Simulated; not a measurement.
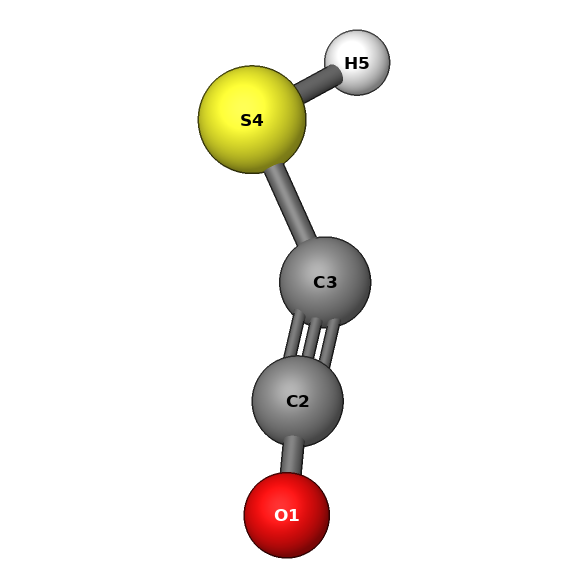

The questions are on Mulliken charges. State: neutral, doublet. The computed structure is the end point of a PBE0-D4/def2-TZVP optimisation. No frequency run is at hand to confirm it as a minimum. Method: UKS PBE0-D4/def2-TZVP.

List the Mulliken charges.

```csv
atom,value (e)
O1,−0.18
C2,0.17
C3,−0.16
S4,0.00
H5,0.17
```

Mulliken values depend strongly on the basis set and can even reverse the polarity of a bond.

Cost: the PBE0-D4/def2-TZVP relaxation behind this (5 atoms in its input) needed 33 s on 2 threads of Intel Xeon Platinum 8259CL. The host was shared, so the time is rough. The program was a development build.
